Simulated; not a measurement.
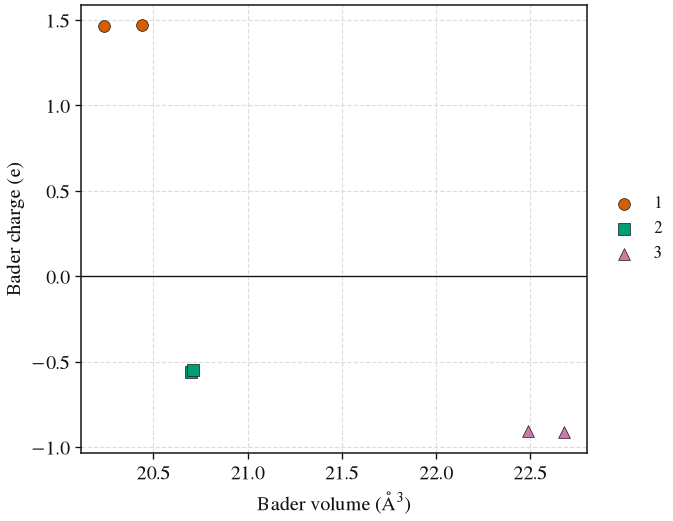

Bader charges of the atoms (positive: electrons lost), against the volumes of their basins.

Structure: CeAgGe, space group P1, 6 atoms in the cell, a distorted cell.

DFT with r2SCAN, PAW plane waves, Ueff = 4.28 eV on Ce f, spin-polarised, 5×5×3 k mesh, 500 eV cutoff, cold smearing of 0.24 eV.

Which number is which element?

Answer. 1 is Ce; 2 is Ag; 3 is Ge. The Bader charges are Ce +1.47 e, Ag −0.56 e and Ge −0.91 e.

The run may have settled in a state above the lowest, so this need not be the ground state. The cell is at 10 GPa in this functional.

The run behind this (6 atoms in its input) took 5.5 min of wall time on 2 threads of Intel Xeon Platinum 8259CL (Skylake/Cascade Lake). The host was shared, so the time is rough. The program was a development build.
